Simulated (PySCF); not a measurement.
# Run report: C$_{3}$H$_{7}$BrSi, geometry relaxation

System: C$_{3}$H$_{7}$BrSi, SMILES Br[SiH]1CCC1.
Method: PBE0-D3(BJ)/def2-SVP geometry optimisation, gas phase (PySCF 2.14.0).

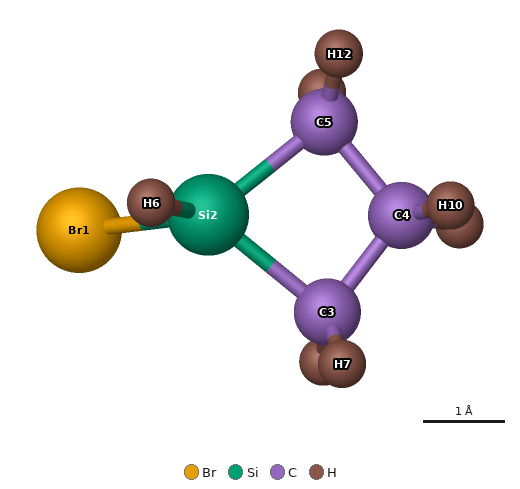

*The input geometry (ball-and-stick view, seen on its broad side; atoms are numbered from 1 in the order of the input).*

Bond lengths as drawn: Br–Si 2.24 Å, C–C 1.52 Å, C–H 1.07 to 1.13 Å, C–Si 1.91 to 1.92 Å and H–Si 1.46 Å.

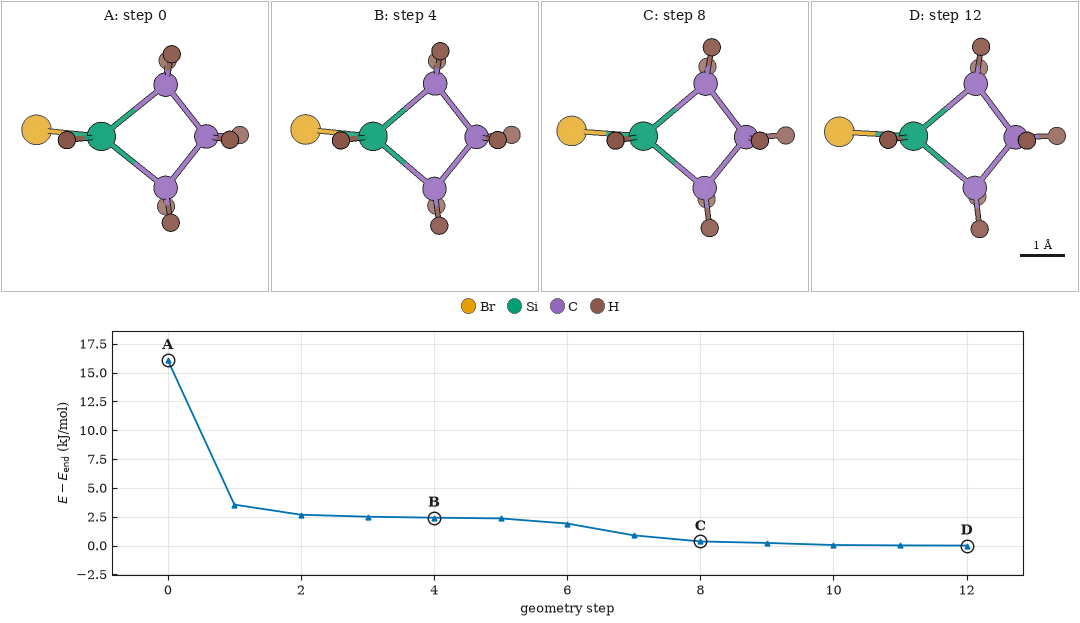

*Frames of the relaxation (ball-and-stick view, seen at a tilt) above the curves, on which the letters mark them (steps are counted from 0).*

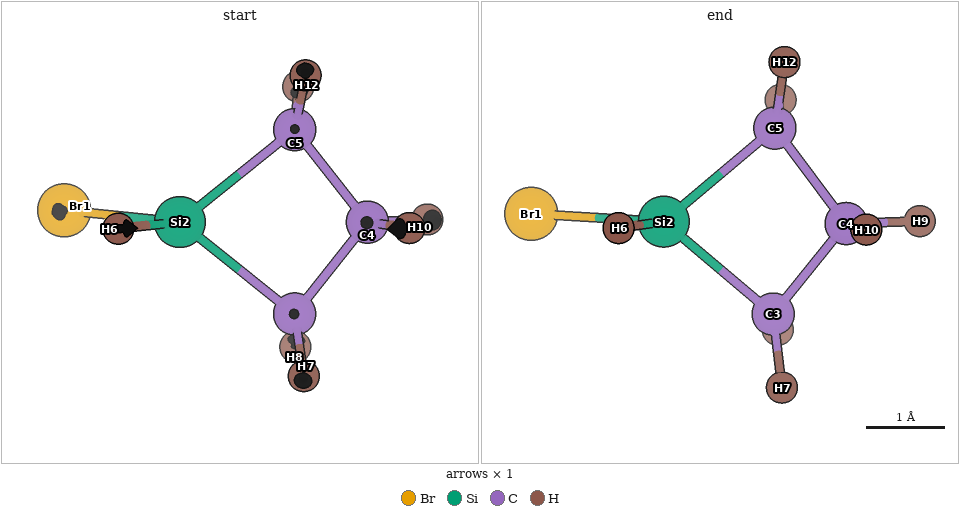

*Before (left) and after (right) the relaxation, at one scale (ball-and-stick view, seen at a tilt). The black arrows give the displacements, at true length.*

Over 12 geometry steps the energy falls by 16.1 kJ/mol. The largest force component goes from 1.4 to 0.019 eV/Å. The largest moves after the best rigid fit, 0.38 Å, are those of H9 and H10. Largest moves by element: H 0.38 Å, Br 0.27 Å, C 0.15 Å, Si 0.06 Å. Among the contacts that change: C4–C5 1.518 → 1.556 Å, Si2–H6 1.455 → 1.492 Å, Si2–C3 1.920 → 1.883 Å, C3–C4 1.521 → 1.555 Å. Among the angles that change: C5–Si2–H6 121.4° → 115.3°, Si2–C3–H7 116.5° → 121.9°, C3–Si2–H6 120.7° → 115.7°. (Atoms are counted from 1 in the order of the input.)

These pictures come from the run below.

The input
```
{"job": {"xc": "PBE0", "basis": "def2-SVP", "d3": "d3bj", "grid": 1, "shake": 0.01, "kind": "geom"}, "charge": 0, "multiplicity": 1}
Br     3.011420     0.903840    -0.283840
Si     1.063830     0.345120     0.674930
C     -0.519410     1.083810    -0.120790
C     -1.008660    -0.332120    -0.382540
C      0.207100    -1.186680    -0.071690
H      1.299380     0.458910     2.106440
H     -1.137400     1.692110     0.515040
H     -0.308290     1.646140    -1.038180
H     -1.406820    -0.465600    -1.377140
H     -1.857440    -0.576330     0.315150
H      0.673860    -1.575900    -0.951220
H      0.022110    -2.021580     0.604810
```

The first line tells a small driver script what to run in PySCF; the rest is the geometry in Å.

Command:
```bash
OMP_NUM_THREADS=1 python <driver script> task.json out
```

What the program printed
```
step   0  E = -2981.16961371  max force = 0.027531
step   1  E = -2981.17438570  max force = 0.005951
step   2  E = -2981.17471890  max force = 0.002096
step   3  E = -2981.17478364  max force = 0.001144
step   4  E = -2981.17481699  max force = 0.002398
step   5  E = -2981.17484064  max force = 0.006126
step   6  E = -2981.17501024  max force = 0.005065
step   7  E = -2981.17539943  max force = 0.000652
step   8  E = -2981.17560091  max force = 0.001114
step   9  E = -2981.17565125  max force = 0.001017
step  10  E = -2981.17571884  max force = 0.000803
step  11  E = -2981.17573113  max force = 0.000627
step  12  E = -2981.17573711  max force = 0.000364
optimisation converged
```

Trajectory as extended XYZ (Å, eV, eV/Å), 13 frames, from step=0 to step=12
```
12
Properties=species:S:1:pos:R:3:forces:R:3 step=0 energy=-81121.75715
Br    3.0114    0.9038   -0.2838   -0.0233   0.0130   0.0264
Si    1.0638    0.3451    0.6749   -0.5073  -0.1041  -1.4157
C    -0.5194    1.0838   -0.1208    1.0925   0.3697   0.0269
C    -1.0087   -0.3321   -0.3825   -1.3174  -0.1623   1.1140
C     0.2071   -1.1867   -0.0717    0.2996  -0.0261   1.0823
H     1.2994    0.4589    2.1064   -0.0099  -0.0056   0.7000
H    -1.1374    1.6921    0.5150   -0.5887   0.5413   0.4432
H    -0.3083    1.6461   -1.0382    0.0886   0.1116  -0.0839
H    -1.4068   -0.4656   -1.3771   -0.2087  -0.1509  -0.7459
H    -1.8574   -0.5763    0.3151    0.5378   0.1109  -0.4390
H     0.6739   -1.5759   -0.9512    0.6801  -0.3636  -0.8803
H     0.0221   -2.0216    0.6048   -0.0432  -0.3339   0.1721
12
Properties=species:S:1:pos:R:3:forces:R:3 step=1 energy=-81121.88700
Br    2.5846    0.9004   -0.7874    0.0530  -0.0209  -0.0364
Si    0.7053    0.3141    0.2601   -0.3060  -0.0431   0.2406
C    -0.9102    1.0650   -0.3755    0.0387   0.0666   0.1236
C    -1.4417   -0.3876   -0.5483    0.0213  -0.0007  -0.2042
C    -0.1707   -1.2561   -0.3194    0.1982  -0.0614  -0.2409
H     0.9635    0.4269    1.7274    0.0609   0.0280  -0.0266
H    -1.5074    1.7064    0.2947    0.1268  -0.0479  -0.0528
H    -0.7788    1.5990   -1.3247   -0.0254   0.0195  -0.1347
H    -1.9105   -0.5572   -1.5349    0.0212  -0.0028   0.1515
H    -2.1956   -0.6131    0.2157   -0.1167  -0.0224   0.0498
H     0.2680   -1.6599   -1.2504   -0.1405   0.0766   0.0846
H    -0.2985   -2.0938    0.3802    0.0684   0.0087   0.0455
12
Properties=species:S:1:pos:R:3:forces:R:3 step=2 energy=-81121.89607
Br    2.5857    0.8792   -0.7817    0.0408  -0.0127  -0.0197
Si    0.6980    0.3109    0.2675   -0.1078  -0.0227   0.0625
C    -0.9053    1.0672   -0.3802    0.0263   0.0382  -0.0099
C    -1.4460   -0.3857   -0.5413   -0.0062  -0.0005   0.0019
C    -0.1711   -1.2548   -0.3258    0.0635  -0.0319  -0.0415
H     0.9681    0.4291    1.7317    0.0100   0.0102  -0.0162
H    -1.4880    1.7187    0.2872    0.0124   0.0100  -0.0052
H    -0.7776    1.5903   -1.3402    0.0007  -0.0295  -0.0028
H    -1.9229   -0.5584   -1.5189   -0.0198  -0.0061   0.0240
H    -2.2008   -0.6083    0.2283    0.0002   0.0099  -0.0048
H     0.2509   -1.6494   -1.2635   -0.0345   0.0394   0.0039
H    -0.2830   -2.0948    0.3744    0.0145  -0.0042   0.0077
12
Properties=species:S:1:pos:R:3:forces:R:3 step=3 energy=-81121.89783
Br    2.5933    0.8492   -0.7846    0.0039  -0.0123   0.0016
Si    0.6959    0.3055    0.2682    0.0283   0.0019  -0.0420
C    -0.8986    1.0707   -0.3845   -0.0047   0.0096   0.0000
C    -1.4508   -0.3806   -0.5307    0.0044   0.0035   0.0176
C    -0.1756   -1.2547   -0.3293   -0.0197  -0.0162   0.0588
H     0.9731    0.4293    1.7296   -0.0127  -0.0007   0.0005
H    -1.4707    1.7340    0.2794   -0.0171   0.0185  -0.0051
H    -0.7718    1.5807   -1.3517    0.0181  -0.0211   0.0073
H    -1.9401   -0.5557   -1.5006   -0.0273  -0.0043  -0.0103
H    -2.2006   -0.5957    0.2462    0.0232   0.0119   0.0137
H     0.2331   -1.6417   -1.2740    0.0124   0.0205  -0.0235
H    -0.2793   -2.0971    0.3697   -0.0088  -0.0113  -0.0186
12
Properties=species:S:1:pos:R:3:forces:R:3 step=4 energy=-81121.89874
Br    2.6054    0.8021   -0.7966   -0.0274  -0.0076   0.0159
Si    0.6986    0.2958    0.2630    0.1233   0.0175  -0.1020
C    -0.8865    1.0765   -0.3906   -0.0283  -0.0154   0.0177
C    -1.4580   -0.3703   -0.5135    0.0050   0.0037   0.0045
C    -0.1866   -1.2557   -0.3314   -0.0777   0.0031   0.1176
H     0.9830    0.4265    1.7218   -0.0259  -0.0095   0.0114
H    -1.4447    1.7572    0.2672   -0.0251   0.0211  -0.0117
H    -0.7591    1.5679   -1.3671    0.0269  -0.0124   0.0084
H    -1.9680   -0.5480   -1.4720   -0.0284  -0.0030  -0.0176
H    -2.1965   -0.5715    0.2780    0.0404   0.0149   0.0243
H     0.2059   -1.6347   -1.2853    0.0376   0.0059  -0.0326
H    -0.2857   -2.1018    0.3640   -0.0203  -0.0184  -0.0360
12
Properties=species:S:1:pos:R:3:forces:R:3 step=5 energy=-81121.89938
Br    2.6413    0.6309   -0.8511   -0.0817   0.0442   0.0494
Si    0.7150    0.2574    0.2362    0.3150   0.0230  -0.2163
C    -0.8384    1.0952   -0.4143   -0.0801  -0.0748   0.0646
C    -1.4813   -0.3279   -0.4490    0.0039  -0.0014  -0.0468
C    -0.2341   -1.2603   -0.3341   -0.1924   0.0644   0.2343
H     1.0239    0.4100    1.6867   -0.0524  -0.0309   0.0319
H    -1.3438    1.8381    0.2180   -0.0346   0.0254  -0.0270
H    -0.7115    1.5188   -1.4216    0.0427   0.0051   0.0044
H    -2.0702   -0.5104   -1.3604   -0.0289  -0.0031  -0.0248
H    -2.1688   -0.4737    0.3988    0.0709   0.0167   0.0462
H     0.1023   -1.6144   -1.3171    0.0807  -0.0354  -0.0491
H    -0.3264   -2.1197    0.3454   -0.0431  -0.0330  -0.0668
12
Properties=species:S:1:pos:R:3:forces:R:3 step=6 energy=-81121.90400
Br    2.6475    0.6056   -0.8700   -0.0700   0.0388   0.0444
Si    0.7241    0.2466    0.2240    0.2604   0.0158  -0.1823
C    -0.8251    1.0971   -0.4216   -0.0762  -0.0693   0.0673
C    -1.4867   -0.3172   -0.4309    0.0073   0.0033  -0.0512
C    -0.2489   -1.2628   -0.3323   -0.1586   0.0685   0.1874
H     1.0356    0.4012    1.6738   -0.0442  -0.0302   0.0278
H    -1.3173    1.8562    0.2020   -0.0243   0.0240  -0.0296
H    -0.6978    1.5029   -1.4360    0.0352   0.0049  -0.0025
H    -2.0999   -0.5007   -1.3265   -0.0220  -0.0037  -0.0106
H    -2.1538   -0.4453    0.4357    0.0597   0.0109   0.0404
H     0.0744   -1.6135   -1.3218    0.0634  -0.0347  -0.0351
H    -0.3442   -2.1261    0.3413   -0.0308  -0.0283  -0.0559
12
Properties=species:S:1:pos:R:3:forces:R:3 step=7 energy=-81121.91459
Br    2.6555    0.5877   -0.9162    0.0046  -0.0045   0.0001
Si    0.7491    0.2249    0.1885   -0.0112   0.0101   0.0015
C    -0.8000    1.0963   -0.4393   -0.0160  -0.0123   0.0335
C    -1.4961   -0.2964   -0.3895    0.0127   0.0145  -0.0133
C    -0.2807   -1.2674   -0.3259    0.0051   0.0173  -0.0309
H     1.0596    0.3724    1.6406   -0.0058  -0.0096   0.0010
H    -1.2656    1.8908    0.1607    0.0071   0.0164  -0.0236
H    -0.6729    1.4637   -1.4690    0.0030  -0.0123  -0.0080
H    -2.1672   -0.4847   -1.2430   -0.0096  -0.0029   0.0194
H    -2.1054   -0.3854    0.5231    0.0051  -0.0026   0.0111
H     0.0158   -1.6188   -1.3269   -0.0099  -0.0052   0.0088
H    -0.3842   -2.1392    0.3344    0.0150  -0.0089   0.0004
12
Properties=species:S:1:pos:R:3:forces:R:3 step=8 energy=-81121.92007
Br    2.6727    0.4775   -0.9744    0.0312   0.0168  -0.0009
Si    0.7683    0.1895    0.1512   -0.0312   0.0042   0.0097
C    -0.7609    1.1016   -0.4669   -0.0129  -0.0110   0.0402
C    -1.5076   -0.2566   -0.3241    0.0127   0.0096  -0.0154
C    -0.3266   -1.2693   -0.3241    0.0152   0.0204  -0.0573
H     1.0933    0.3447    1.5994   -0.0068  -0.0107  -0.0024
H    -1.1768    1.9490    0.0956    0.0077   0.0089  -0.0178
H    -0.6453    1.4008   -1.5202   -0.0042  -0.0156  -0.0094
H    -2.2565   -0.4417   -1.1115   -0.0022  -0.0014   0.0164
H    -2.0386   -0.2942    0.6398   -0.0070  -0.0086   0.0088
H    -0.0825   -1.6035   -1.3456   -0.0212  -0.0103   0.0137
H    -0.4315   -2.1539    0.3184    0.0186  -0.0022   0.0145
12
Properties=species:S:1:pos:R:3:forces:R:3 step=9 energy=-81121.92144
Br    2.6781    0.4720   -0.9853    0.0164   0.0090   0.0054
Si    0.7724    0.1853    0.1400   -0.0289   0.0048  -0.0027
C    -0.7567    1.1004   -0.4740   -0.0062   0.0053   0.0346
C    -1.5087   -0.2509   -0.3063    0.0072   0.0055  -0.0013
C    -0.3330   -1.2686   -0.3270    0.0245  -0.0028  -0.0523
H     1.0971    0.3373    1.5884   -0.0057  -0.0063  -0.0017
H    -1.1626    1.9599    0.0771    0.0049   0.0072  -0.0127
H    -0.6470    1.3812   -1.5332   -0.0047  -0.0165  -0.0066
H    -2.2786   -0.4371   -1.0728   -0.0003   0.0005   0.0103
H    -2.0154   -0.2792    0.6714   -0.0056  -0.0093   0.0012
H    -0.1052   -1.5996   -1.3533   -0.0201  -0.0025   0.0101
H    -0.4324   -2.1564    0.3123    0.0185   0.0052   0.0158
12
Properties=species:S:1:pos:R:3:forces:R:3 step=10 energy=-81121.92328
Br    2.6860    0.4916   -0.9983   -0.0124  -0.0071   0.0105
Si    0.7764    0.1876    0.1185   -0.0008   0.0077  -0.0326
C    -0.7601    1.0965   -0.4842    0.0084   0.0311   0.0162
C    -1.5073   -0.2497   -0.2737   -0.0133  -0.0064   0.0218
C    -0.3331   -1.2664   -0.3380    0.0286  -0.0413  -0.0143
H     1.0963    0.3285    1.5687   -0.0060   0.0039   0.0027
H    -1.1547    1.9740    0.0461   -0.0045  -0.0019  -0.0008
H    -0.6656    1.3440   -1.5535   -0.0030  -0.0117   0.0005
H    -2.3129   -0.4419   -1.0008    0.0017   0.0031  -0.0052
H    -1.9689   -0.2701    0.7269    0.0006  -0.0067  -0.0058
H    -0.1382   -1.5912   -1.3726   -0.0062   0.0139  -0.0030
H    -0.4101   -2.1590    0.2983    0.0070   0.0154   0.0099
12
Properties=species:S:1:pos:R:3:forces:R:3 step=11 energy=-81121.92361
Br    2.6848    0.5168   -0.9997   -0.0136  -0.0088   0.0050
Si    0.7754    0.1965    0.1123    0.0100   0.0060  -0.0261
C    -0.7696    1.0946   -0.4831    0.0103   0.0241   0.0016
C    -1.5049   -0.2573   -0.2670   -0.0166  -0.0097   0.0225
C    -0.3233   -1.2651   -0.3437    0.0168  -0.0322   0.0054
H     1.0918    0.3328    1.5638   -0.0046   0.0066   0.0020
H    -1.1681    1.9718    0.0446   -0.0066  -0.0039   0.0039
H    -0.6816    1.3369   -1.5542   -0.0031  -0.0045   0.0018
H    -2.3155   -0.4544   -0.9872    0.0013   0.0020  -0.0071
H    -1.9581   -0.2832    0.7374    0.0041  -0.0028  -0.0044
H    -0.1363   -1.5879   -1.3801    0.0015   0.0136  -0.0070
H    -0.3866   -2.1574    0.2945    0.0005   0.0097   0.0024
12
Properties=species:S:1:pos:R:3:forces:R:3 step=12 energy=-81121.92378
Br    2.6807    0.5390   -1.0075   -0.0044  -0.0034  -0.0034
Si    0.7746    0.2068    0.1047    0.0102   0.0012  -0.0058
C    -0.7805    1.0928   -0.4807    0.0061   0.0042  -0.0125
C    -1.5024   -0.2662   -0.2593   -0.0083  -0.0083   0.0084
C    -0.3121   -1.2640   -0.3483   -0.0023  -0.0051   0.0187
H     1.0900    0.3423    1.5566   -0.0008   0.0064  -0.0009
H    -1.1841    1.9679    0.0464   -0.0039  -0.0042   0.0070
H    -0.7012    1.3311   -1.5534   -0.0049   0.0039   0.0021
H    -2.3167   -0.4685   -0.9738    0.0009  -0.0011  -0.0032
H    -1.9472   -0.2984    0.7484    0.0039   0.0015   0.0009
H    -0.1320   -1.5829   -1.3869    0.0060   0.0067  -0.0058
H    -0.3614   -2.1557    0.2915   -0.0026  -0.0018  -0.0054
```

Key numbers

| quantity | value |
| --- | --- |
| outcome | converged |
| total energy | −2981.175737 hartree |
| dipole moment | 1.90 D |
| point group | Cs |
| hardware | 1 CPU thread, shared host |
| wall time | 87 s |
| peak memory | 0.54 GiB |

Hardware used: one thread of Arm Neoverse V2. The machine was shared with other jobs.
